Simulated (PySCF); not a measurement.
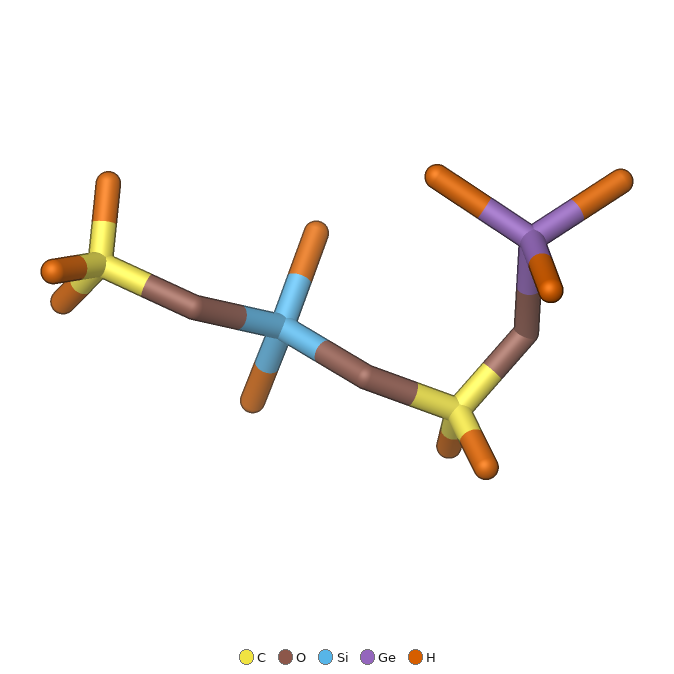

The geometry was computed by an optimisation with GFN2-xTB. No frequency run is at hand to confirm it as a minimum. Method: PBE0/def2-SVPD, gas phase (PySCF 2.14.0). Excitations: vertical, linear response.

> Estimate the HOMO–LUMO gap.

8.05 eV.

> What is the brightest of the 6 lowest singlets?

7.34 eV.

> Estimate the mean static polarisability.

88.8 bohr³.

> Estimate the dipole moment.

1.45 D.

The geometry is semi-empirical. Around Ge, Si such bond lengths and angles can be off by a tenth of an ångström or more and by several degrees, and values that hang on the shape move with them.

Time and hardware: the TDDFT PBE0/def2-SVPD run behind this (17 atoms in its input) took 35 s (wall time) on one thread of AMD EPYC 9R14, with a peak memory of 1 GiB. The host was shared with other jobs.
